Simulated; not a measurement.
**B on Pd(111): change of the work function**

Aim: the work function of Pd(111) at several coverages of B (hcp site), and the dipole that each adsorbate carries.

Method: plane-wave DFT, PBEsol, built-in PAW, in the first sound run; inputs show where later runs differ.

### Step 1. The starting structure

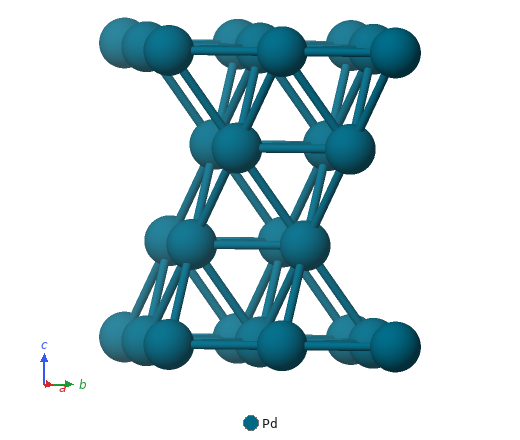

The cell as given, from the side, with the c axis up (palladium blue). 2×2×1 cells are drawn. Some periodic images of atoms are drawn too.

The cell holds 4 atoms: 4 Pd. Cell: a = 2.751 Å, b = 2.751 Å, c = 24.738 Å, α = 90.0°, β = 90.0°, γ = 60.0°. Vacuum lies along c.

Coordinates:

```cif
data_structure
_symmetry_space_group_name_H-M 'P 1'
_symmetry_Int_Tables_number 1
_cell_length_a 2.7506
_cell_length_b 2.7506
_cell_length_c 24.7377
_cell_angle_alpha 90.000
_cell_angle_beta 90.000
_cell_angle_gamma 60.000
_cell_volume 162.09
loop_
_atom_site_label
_atom_site_type_symbol
_atom_site_fract_x
_atom_site_fract_y
_atom_site_fract_z
_atom_site_occupancy
Pd1 Pd 0.00000 0.00000 0.36382 1
Pd2 Pd 0.33333 0.33333 0.45461 1
Pd3 Pd 0.66667 0.66667 0.54539 1
Pd4 Pd 0.00000 0.00000 0.63618 1
```

### Step 2. The clean slab

The bare slab comes first, as the zero from which every change is counted. The two lowest layers are held at bulk places and the upper ones relax. The dipole correction removes the false field that a one-sided slab makes across the periodic vacuum, so each face gets a flat vacuum level of its own.

The input, input.yaml:

```yaml
crystal:
  lattice:
    - [2.7506453788, 0.0, 0.0]
    - [1.3753226894, 2.3821287749, 0.0]
    - [0.0, 0.0, 24.7376776414]
  atoms:
    - { symbol: Pd, position: [0.0, 0.0, 0.3638174986] }
    - { symbol: Pd, position: [0.3333333333, 0.3333333333, 0.4546058329] }
    - { symbol: Pd, position: [0.6666666667, 0.6666666667, 0.5453941671] }
    - { symbol: Pd, position: [0.0, 0.0, 0.6361825014] }
kpoints:
  mp_grid: { grid: [12, 12, 1] }
hamiltonian:
  xc: pbesol
scf:
  occupations: { method: fermi_dirac, width: 0.1 }
  convergence: { dr2_threshold: 1.0e-08 }
efield:
  axis: 3
  dipole_correction: true
  ramp_position: 0.97
  ramp_width: 0.06
relax:
  f_tol: 0.02
  max_steps: 60
  constraints: [{ sites: [0, 1] }]
output:
  write_potential: true
  write_density: true
  volumetric_format: npy
```

Launch:

```sh
$ dft run input.yaml --threads 8 --pin off --max-ram 12288MiB --backend cpu --events-out ev --progress --plain --runs-dir out
```

Numbers of over 12 decimals in the logs are rounded to 6 here.

Log:

```text
Engine: dft, x86_64-unknown-linux-gnu
Pseudopotentials: kind: paw
Pseudopotential: Pd, paw, valence charge 18, recommended cutoff 420 eV (normal), Pd.paw
Functional definition: PBEsol
  exchange = pbesol_x
  correlation = pbesol_c
Crystal: 4 atoms, lattice volume = 162.091 Å³
Basis set: ecut = 420 eV, 3173 PW (Γ), exchange–correlation on 40×40×360 points (8 copies of the dense FFT grid, shifted against one another)
Bands: 44, of which v1, the nominal top of the filled ones, is band 36 counted from 1 (35 counted from 0)
Symmetry: 6 space group operations
k-points: 19 of 144 (time reversal used)
Non-local potential: Pd, projectors of the file, l = 0: 2, l = 1: 2, l = 2: 2, l = 3: 1
PAW form: soft (Blöchl's): semilocal exchange-correlation on the pseudo side does not see the compensation charge
PAW frozen core: Pd, regenerated for the run's functional, and the local potential with it (the file was generated under x = pbe(κ = 0.804, μ = 0.219515), c = pbe(β = 0.066725))
PAW one-centre angular grid: Pd, 590 points (default); XC on 64 Gauss nodes
Initial density: superposition of atomic densities (neutral atoms: chi_scale 0, normalization atom), corrected by the library's trained network
Initial wavefunctions: pseudopotential atomic-orbital guess
Functional: x = pbesol(κ = 0.804, μ = 0.123457), c = pbesol(β = 0.046)
SCF iter   1: F=—  HF=-27625.394385 eV  |F-HF|=—  |Δ(HF+E_count)|=         —  Δρ=1.30e-2  dr2=1.38e0  ethr=1.77e-3  p=0.000 e·Å  D=2.93e-13 V/Å  ΔV_dip=-0.00 eV  dr2_dipole=2.57e-8  V_vac-E_F(+/−)=4.93/4.93 eV  ⟨swp⟩=9.2  Hψ=3896  notcnv=0  defer=6
efield: sawtooth ramp at fractional position 0.9700 (set: `efield.ramp_position`, or a place that a band, a saddle search or an elastic batch's reference lends), width 0.0600; the density the first Hamiltonian is built on has a dipole p = 0.000 e·Å; the dipole correction subtracts the counter field D = 2.93e-13 V/Å, which shifts the + side's vacuum level by -0.00 eV against the − side's; the planar-averaged density in the ramp window peaks in size at 1.0e-5 e/Å³
preconditioner: auto → LDOS  [metal: Δε(μ)=0.011 eV  Ē_g=7.379 eV  σ=0.100 eV  W_gap=0.03  n_scr=18 (ndim 8)  ℏωp=18.4 eV  f_vac=0.591  D(μ)=8.48/eV (n_scr^D=102)  β→1.0]
SCF iter   2: F=—  HF=-27625.369618 eV  |F-HF|=—  |Δ(HF+E_count)|=   2.48e-2  Δρ=1.04e-2  dr2=2.70e-1  ethr=1.77e-3  p=0.000 e·Å  D=1.81e-5 V/Å  ΔV_dip=-0.00 eV  dr2_dipole=1.90e-9  V_vac-E_F(+/−)=5.39/5.39 eV  ⟨swp⟩=3.0  Hψ=1323  notcnv=0  defer=23
SCF iter   3: F=—  HF=-27625.342431 eV  |F-HF|=—  |Δ(HF+E_count)|=   2.72e-2  Δρ=3.95e-3  dr2=1.09e-1  ethr=3.75e-4  p=0.000 e·Å  D=1.08e-5 V/Å  ΔV_dip=-0.00 eV  dr2_dipole=1.08e-8  V_vac-E_F(+/−)=5.31/5.31 eV  ⟨swp⟩=2.1  Hψ=1275  notcnv=0  defer=23
SCF iter   4: F=—  HF=-27625.339513 eV  |F-HF|=—  |Δ(HF+E_count)|=   2.92e-3  Δρ=1.07e-3  dr2=5.31e-3  ethr=1.51e-4  p=-0.000 e·Å  D=-2.77e-6 V/Å  ΔV_dip=0.00 eV  dr2_dipole=1.34e-8  V_vac-E_F(+/−)=5.37/5.37 eV  ⟨swp⟩=1.6  Hψ=841  notcnv=0  defer=23
SCF iter   5: F=—  HF=-27625.339218 eV  |F-HF|=—  |Δ(HF+E_count)|=   2.95e-4  Δρ=5.05e-4  dr2=3.05e-4  ethr=7.37e-6  p=0.000 e·Å  D=5.75e-7 V/Å  ΔV_dip=-0.00 eV  dr2_dipole=4.55e-9  V_vac-E_F(+/−)=5.39/5.39 eV  ⟨swp⟩=2.1  Hψ=1191  notcnv=0  defer=23
SCF iter   6: F=—  HF=-27625.339504 eV  |F-HF|=—  |Δ(HF+E_count)|=   2.86e-4  Δρ=1.84e-4  dr2=5.62e-5  ethr=4.24e-7  p=0.000 e·Å  D=1.45e-6 V/Å  ΔV_dip=-0.00 eV  dr2_dipole=2.53e-11  V_vac-E_F(+/−)=5.38/5.38 eV  ⟨swp⟩=2.4  Hψ=1472  notcnv=0  defer=23
SCF iter   7: F=—  HF=-27625.339497 eV  |F-HF|=—  |Δ(HF+E_count)|=   7.00e-6  Δρ=3.24e-5  dr2=3.21e-6  ethr=7.81e-8  p=0.000 e·Å  D=2.99e-7 V/Å  ΔV_dip=-0.00 eV  dr2_dipole=7.09e-11  V_vac-E_F(+/−)=5.38/5.38 eV  ⟨swp⟩=2.3  Hψ=1379  notcnv=0  defer=23
SCF iter   8: F=—  HF=-27625.339497 eV  |F-HF|=—  |Δ(HF+E_count)|=   1.81e-7  Δρ=2.10e-5  dr2=1.05e-6  ethr=4.46e-9  p=0.000 e·Å  D=1.20e-7 V/Å  ΔV_dip=-0.00 eV  dr2_dipole=2.50e-11  V_vac-E_F(+/−)=5.38/5.38 eV  ⟨swp⟩=2.8  Hψ=1560  notcnv=0  defer=23
SCF iter   9: F=—  HF=-27625.339497 eV  |F-HF|=—  |Δ(HF+E_count)|=   3.85e-7  Δρ=5.50e-6  dr2=5.59e-8  ethr=1.46e-9  p=0.000 e·Å  D=1.25e-7 V/Å  ΔV_dip=-0.00 eV  dr2_dipole=4.62e-12  V_vac-E_F(+/−)=5.38/5.38 eV  ⟨swp⟩=2.1  Hψ=1198  notcnv=0  defer=23
SCF iter  10: F=-27625.339498 eV  HF=-27625.339498 eV  |F-HF|=5.16e-9  |Δ(HF+E_count)|=   1.37e-7  Δρ=1.57e-6  dr2=5.29e-9  ethr=1.39e-11  p=0.000 e·Å  D=3.04e-8 V/Å  ΔV_dip=-0.00 eV  dr2_dipole=1.27e-13  V_vac-E_F(+/−)=5.38/5.38 eV  ⟨swp⟩=10.0  Hψ=5898  notcnv=0
SCF 1 converged in 10 iterations: F = -27625.339498 eV  dr2 = 5.29e-9
  greatest PAW one-centre occupation: 0.999 electrons in one spin orbital (limit 2), on the Pd atom at site 0 (counted from 0), in its partial waves of l = 0
relax step   1: F+E_penalty+E_count = -27625.33949755 eV  Δ(F+E_penalty+E_count) = +0.000e0 eV  max|allowed force component| = 8.659e-2 eV/Å  Δτ_max = 0.0000 Å  (10 SCF iters, accepted)
Initial density: handed on by an earlier stage of this run
Initial wavefunctions: those handed on with the density
iter 1 solved again at ethr=2.02e-4 eV; its pass at ethr=3.10e-3 eV (dr2=1.45e-1 eV) is discarded
SCF iter   1: F=—  HF=-27625.354915 eV  |F-HF|=—  |Δ(HF+E_count)|=         —  Δρ=5.97e-3  dr2=1.21e-1  ethr=2.02e-4  p=-0.000 e·Å  D=-3.43e-7 V/Å  ΔV_dip=0.00 eV  dr2_dipole=2.26e-2  V_vac-E_F(+/−)=5.35/5.35 eV  ⟨swp⟩=1.5  Hψ=2945  notcnv=0  defer=23
efield: sawtooth ramp at fractional position 0.9700 (set: `efield.ramp_position`, or a place that a band, a saddle search or an elastic batch's reference lends), width 0.0600; the density the first Hamiltonian is built on has a dipole p = -0.000 e·Å; the dipole correction subtracts the counter field D = -3.43e-7 V/Å, which shifts the + side's vacuum level by +0.00 eV against the − side's; the planar-averaged density in the ramp window peaks in size at 2.2e-6 e/Å³
preconditioner: auto → LDOS  [metal: Δε(μ)=0.017 eV  Ē_g=7.582 eV  σ=0.100 eV  W_gap=0.04  n_scr=18 (ndim 8)  ℏωp=18.4 eV  f_vac=0.593  D(μ)=8.66/eV (n_scr^D=102)  β→1.0]
SCF iter   2: F=—  HF=-27625.354730 eV  |F-HF|=—  |Δ(HF+E_count)|=   1.85e-4  Δρ=4.27e-3  dr2=7.50e-2  ethr=1.68e-4  p=-0.005 e·Å  D=-6.06e-3 V/Å  ΔV_dip=0.15 eV  dr2_dipole=1.58e-2  V_vac-E_F(+/−)=5.52/5.37 eV  ⟨swp⟩=2.0  Hψ=1408  notcnv=0  defer=23
SCF iter   3: F=—  HF=-27625.342931 eV  |F-HF|=—  |Δ(HF+E_count)|=   1.18e-2  Δρ=1.31e-3  dr2=1.00e-2  ethr=1.04e-4  p=0.000 e·Å  D=2.01e-4 V/Å  ΔV_dip=-0.00 eV  dr2_dipole=2.03e-3  V_vac-E_F(+/−)=5.36/5.37 eV  ⟨swp⟩=2.0  Hψ=1315  notcnv=0  defer=23
[...]
SCF iter   8: F=—  HF=-27625.342167 eV  |F-HF|=—  |Δ(HF+E_count)|=   5.08e-7  Δρ=1.85e-5  dr2=1.40e-6  ethr=4.58e-9  p=0.000 e·Å  D=2.99e-4 V/Å  ΔV_dip=-0.01 eV  dr2_dipole=6.50e-9  V_vac-E_F(+/−)=5.36/5.37 eV  ⟨swp⟩=1.0  Hψ=813  notcnv=0  defer=23
SCF iter   9: F=—  HF=-27625.342167 eV  |F-HF|=—  |Δ(HF+E_count)|=   6.94e-8  Δρ=5.44e-6  dr2=1.56e-7  ethr=1.95e-9  p=0.000 e·Å  D=3.07e-4 V/Å  ΔV_dip=-0.01 eV  dr2_dipole=3.41e-9  V_vac-E_F(+/−)=5.36/5.37 eV  ⟨swp⟩=1.0  Hψ=813  notcnv=0  defer=23
SCF iter  10: F=-27625.342167 eV  HF=-27625.342167 eV  |F-HF|=3.45e-8  |Δ(HF+E_count)|=   1.26e-7  Δρ=1.87e-6  dr2=4.86e-9  ethr=1.39e-11  p=0.000 e·Å  D=3.10e-4 V/Å  ΔV_dip=-0.01 eV  dr2_dipole=2.21e-10  V_vac-E_F(+/−)=5.36/5.37 eV  ⟨swp⟩=8.6  Hψ=6137  notcnv=0
SCF 2 converged in 10 iterations: F = -27625.342167 eV  dr2 = 4.86e-9
  greatest PAW one-centre occupation: 0.999 electrons in one spin orbital (limit 2), on the Pd atom at site 3 (counted from 0), in its partial waves of l = 0
relax step   2: F+E_penalty+E_count = -27625.34216748 eV  Δ(F+E_penalty+E_count) = -2.670e-3 eV  max|allowed force component| = 4.265e-2 eV/Å  Δτ_max = 0.0658 Å  (10 SCF iters, accepted)
SCF iter   1: F=—  HF=-27625.343747 eV  |F-HF|=—  |Δ(HF+E_count)|=         —  Δρ=1.58e-3  dr2=5.49e-3  ethr=1.34e-4  p=0.000 e·Å  D=3.10e-4 V/Å  ΔV_dip=-0.01 eV  dr2_dipole=5.66e-4  V_vac-E_F(+/−)=5.37/5.37 eV  ⟨swp⟩=3.0  Hψ=1685  notcnv=0  defer=23
efield: sawtooth ramp at fractional position 0.9700 (set: `efield.ramp_position`, or a place that a band, a saddle search or an elastic batch's reference lends), width 0.0600; the density the first Hamiltonian is built on has a dipole p = 0.000 e·Å; the dipole correction subtracts the counter field D = 3.10e-4 V/Å, which shifts the + side's vacuum level by -0.01 eV against the − side's; the planar-averaged density in the ramp window peaks in size at 1.6e-6 e/Å³
preconditioner: auto → LDOS  [metal: Δε(μ)=0.017 eV  Ē_g=7.585 eV  σ=0.100 eV  W_gap=0.04  n_scr=18 (ndim 8)  ℏωp=18.4 eV  f_vac=0.593  D(μ)=8.68/eV (n_scr^D=102)  β→1.0]
SCF iter   2: F=—  HF=-27625.343648 eV  |F-HF|=—  |Δ(HF+E_count)|=   9.85e-5  Δρ=1.14e-3  dr2=5.52e-3  ethr=7.63e-6  p=0.002 e·Å  D=1.95e-3 V/Å  ΔV_dip=-0.05 eV  dr2_dipole=1.15e-3  V_vac-E_F(+/−)=5.33/5.37 eV  ⟨swp⟩=3.2  Hψ=1760  notcnv=0  defer=23
SCF iter   3: F=—  HF=-27625.342768 eV  |F-HF|=—  |Δ(HF+E_count)|=   8.80e-4  Δρ=3.42e-4  dr2=4.82e-4  ethr=7.63e-6  p=0.000 e·Å  D=6.31e-5 V/Å  ΔV_dip=-0.00 eV  dr2_dipole=5.39e-5  V_vac-E_F(+/−)=5.37/5.37 eV  ⟨swp⟩=2.0  Hψ=1267  notcnv=0  defer=23
SCF iter   4: F=—  HF=-27625.342739 eV  |F-HF|=—  |Δ(HF+E_count)|=   2.92e-5  Δρ=2.17e-4  dr2=1.17e-4  ethr=6.70e-7  p=0.000 e·Å  D=2.93e-4 V/Å  ΔV_dip=-0.01 eV  dr2_dipole=5.38e-8  V_vac-E_F(+/−)=5.36/5.37 eV  ⟨swp⟩=2.7  Hψ=1485  notcnv=0  defer=23
SCF iter   5: F=—  HF=-27625.342713 eV  |F-HF|=—  |Δ(HF+E_count)|=   2.62e-5  Δρ=5.30e-5  dr2=7.09e-6  ethr=1.63e-7  p=0.000 e·Å  D=2.57e-4 V/Å  ΔV_dip=-0.01 eV  dr2_dipole=3.51e-7  V_vac-E_F(+/−)=5.37/5.37 eV  ⟨swp⟩=2.1  Hψ=1232  notcnv=0  defer=23
SCF iter   6: F=—  HF=-27625.342719 eV  |F-HF|=—  |Δ(HF+E_count)|=   6.81e-6  Δρ=1.68e-5  dr2=1.43e-6  ethr=9.85e-9  p=0.000 e·Å  D=2.18e-4 V/Å  ΔV_dip=-0.01 eV  dr2_dipole=4.16e-8  V_vac-E_F(+/−)=5.37/5.37 eV  ⟨swp⟩=2.2  Hψ=1349  notcnv=0  defer=23
SCF iter   7: F=—  HF=-27625.342720 eV  |F-HF|=—  |Δ(HF+E_count)|=   4.56e-8  Δρ=1.04e-5  dr2=4.16e-7  ethr=1.99e-9  p=0.000 e·Å  D=2.06e-4 V/Å  ΔV_dip=-0.01 eV  dr2_dipole=1.06e-8  V_vac-E_F(+/−)=5.37/5.37 eV  ⟨swp⟩=2.3  Hψ=1315  notcnv=0  defer=23
SCF iter   8: F=—  HF=-27625.342720 eV  |F-HF|=—  |Δ(HF+E_count)|=   6.91e-8  Δρ=5.14e-6  dr2=1.48e-7  ethr=5.78e-10  p=0.000 e·Å  D=2.11e-4 V/Å  ΔV_dip=-0.01 eV  dr2_dipole=3.17e-10  V_vac-E_F(+/−)=5.37/5.37 eV  ⟨swp⟩=1.3  Hψ=868  notcnv=0  defer=23
SCF iter   9: F=—  HF=-27625.342720 eV  |F-HF|=—  |Δ(HF+E_count)|=   1.04e-8  Δρ=1.78e-6  dr2=1.03e-8  ethr=2.06e-10  p=0.000 e·Å  D=2.11e-4 V/Å  ΔV_dip=-0.01 eV  dr2_dipole=5.56e-10  V_vac-E_F(+/−)=5.37/5.37 eV  ⟨swp⟩=1.7  Hψ=967  notcnv=0  defer=23
SCF iter  10: F=-27625.342720 eV  HF=-27625.342720 eV  |F-HF|=6.36e-9  |Δ(HF+E_count)|=   3.47e-8  Δρ=5.37e-7  dr2=3.62e-10  ethr=1.39e-11  p=0.000 e·Å  D=2.11e-4 V/Å  ΔV_dip=-0.01 eV  dr2_dipole=1.92e-11  V_vac-E_F(+/−)=5.37/5.37 eV  ⟨swp⟩=9.2  Hψ=5201  notcnv=0
SCF 3 converged in 10 iterations: F = -27625.342720 eV  dr2 = 3.62e-10
relax step   3: F+E_penalty+E_count = -27625.34271964 eV  Δ(F+E_penalty+E_count) = -5.522e-4 eV  max|allowed force component| = 1.640e-3 eV/Å  Δτ_max = 0.0189 Å  (10 SCF iters, accepted)
NSCF: frozen V_eff on 19 k-points
the band table was solved once a step of the walk had ended and its energy, with any forces and stress, was formed, with the checks that follow a solve (4702 applications of the Hamiltonian). They found nothing against the state; the energy, forces and stress were not computed again (output.eigenvalues in the input reference)
WARN: The output density's exchange-correlation potential varies sharply where the density is thin. Do not read a vacuum level from v_tot or v_xc, or from such a field of the output density. On a cell that repeats whose density bears no net charge and no dipole along the vacuum's axis use v_es (v_loc + v_h of the components); under efield.dipole_correction with no amplitude use v_es + v_field, which holds any externa [...]
SCF converged after 10 iterations
Free energy (F): -27625.342720 eV
Harris-Foulkes:  -27625.342720 eV  (|F-HF|=6.36e-9)
Internal energy: -27625.067757 eV  (E = F + TS)
E sigma→0 (E₀):  -27625.205239 eV
Entropy (-TS):   -0.274962 eV (-68.741 meV/atom)
Fermi energy:    3.749666 eV
Dipole field:    D = 0.000217 V/Å  (p = 0.000195 e·Å, saw-weighted, corrected)
Work function:   Φ+ = 5.3664 eV   Φ− = 5.3718 eV
Levels:          The Fermi level and band energies are counted from a zero that moves with the ramp; work functions are not
--- Per-component energies (eV) ---
  E_band       = -1689.258390
  E_kinetic    = 2052.161704
  E_local      = -130808.957340  (includes V_loc(G=0)·N_el)
  E_nonlocal   = 878.154237
  E_hartree    = 64175.028165
  E_xc         = -668.272321
  E_vxc        = -841.344322  (∫ρ·V_xc dr)
  E_paw        = -14739.895985  (= ΣΔE_a)
  E_vpaw       = -1319.333094  (= ΣTr[D̂ρ^β])
  E_aug_tail   = 0.000886  (compensation charges beyond the density's cutoff)
  E_efield     = 0.000000  (sawtooth field / dipole correction)
  E_vefield    = 0.000306  (∫n·V_field dr)
  E_ewald      = 51485.502801
  E_core_change = 1.210096  (= ΣΔE_core)
  E_smearing   = -0.274962  (= −TS)
  E_closure    = 0.000000  (closes the sum)
  Σ components = -27625.342720   (vs F -27625.342720, Δ=0.00e0)
--- Forces (eV/Å), atoms counted from 1 ---
  atom   1  Pd     0.00000000    -0.00000000     0.08477703
  atom   2  Pd    -0.00000000    -0.00000000    -0.08660849
  atom   3  Pd     0.00000000     0.00000000     0.00164032
  atom   4  Pd     0.00000000     0.00000000     0.00018453
  max |Σ_I F_I| component: 6.60e-6 eV/Å
--- Band table (eV; the first three rows and the last of 19) ---
  k-point 0: bands = [... 32 lower, 2.5084, 2.7605, 2.7605, 3.3106, 3.3106, 3.6777, 3.6777, 4.1544, ... 4 higher]
  k-point 1: bands = [... 32 lower, 2.4330, 2.7817, 2.7995, 2.9672, 3.3079, 3.4095, 3.6872, 4.7651, ... 4 higher]
  k-point 2: bands = [... 32 lower, 2.3505, 2.3688, 2.7420, 2.7890, 3.2986, 3.7099, 3.9011, 5.7447, ... 4 higher]
  k-point 18: bands = [... 32 lower, 3.1991, 3.4734, 3.5101, 3.5130, 9.9406, 10.1416, 10.1439, 10.9019, ... 4 higher]
--- Relaxed structure (3 steps of the walk, 3 accepted, 0 SCFs on fresh bases) ---
  F+E_penalty+E_count = -27625.34271964 eV   max|allowed force component| = 1.640e-3 eV/Å
  atoms:
    - { symbol: Pd, position: [0.0, 0.0, 0.3638174986] }
    - { symbol: Pd, position: [0.333333, 0.333333, 0.454606] }
    - { symbol: Pd, position: [0.666667, 0.666667, 0.544127] }
    - { symbol: Pd, position: [0, 0, 0.634287] }
```

It took 5.2 s on 8 threads of Intel Xeon Platinum 8559C (Emerald Rapids), shared host; peak memory 0.69 GiB.

The steps of the relaxation:

```csv
step,energy less that of the first step (eV),largest force component (eV/Å)
1,0.0000,0.0866
2,-0.0027,0.0426
3,-0.0032,0.0016
```

The run keeps the 6 symmetry operations that it works with, so distortions that break them were not tested.

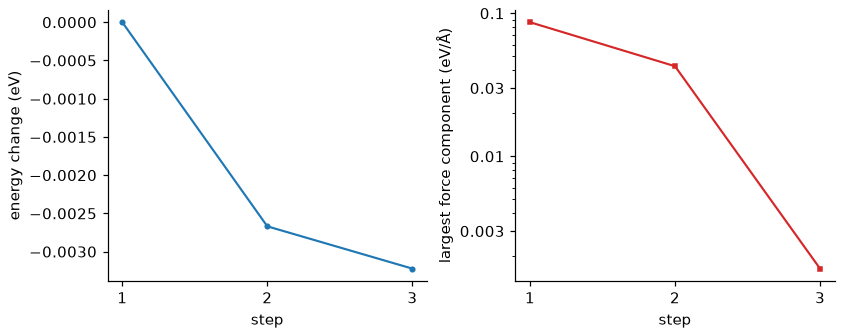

Energy and largest force along the relaxation.

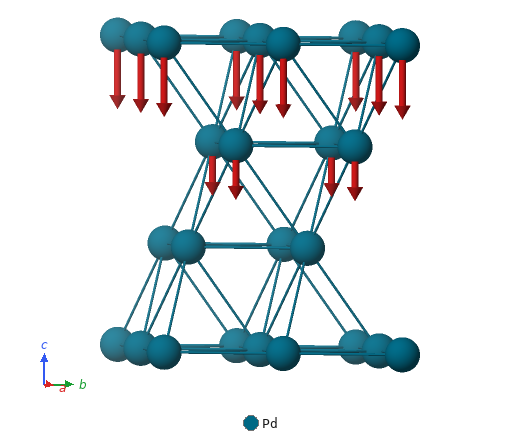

Displacements in the relaxation, exaggerated; the longest in the cell stands for 0.05 Å. 2×2×1 cells are drawn. Some periodic images of atoms are drawn too.

The atoms that moved most (Å):

```csv
atom,dx,dy,dz,length
Pd4,0.000,0.000,-0.047,0.047
Pd3,0.000,0.000,-0.031,0.031
```

This step gave:

```yaml
energy_at_zero_smearing: -27625.2052 eV
work_function_upper_face: 5.366 eV
dipole_along_the_normal: 1.95e-4 e·Å
```

Running mean over 2.246 Å of the planar mean; the ramp of the sawtooth is left out. Table of electron's electrostatic potential energy less the Fermi level by z:

```csv
z (Å),electron's electrostatic potential energy less the Fermi level (eV)
4,5.37
6,5.32
8,-3.01
10,-8.41
12,-8.83
14,-8.58
16,-7.69
18,5.02
20,5.37
```

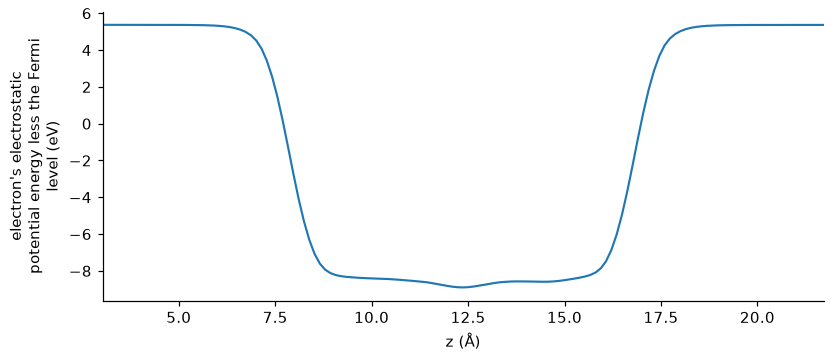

Electron's electrostatic potential energy less the Fermi level, plotted against z.

The relaxation took 3 steps and lowered the energy by 0.0032 eV; the largest force on the free atoms ends at 0.0016 eV/Å.

The work function of the upper face is 5.37 eV.

(Part 1 of 5 ends here.)

[Logs are printed without paths, hosts, clocks, repeated set-up lines and the standing remarks that a program may print on its own settings, such as how far it seeks lower states.]

[Hosts, paths, dates, database ids (printed as entryN), source tags and the programs' standing remarks are cut or masked in the printed files.]

[Maps of the electrostatic potential energy from the program leave out the sawtooth potential of an applied field or a dipole correction, so their vacuum need not be flat; planar profiles and work functions include it.]
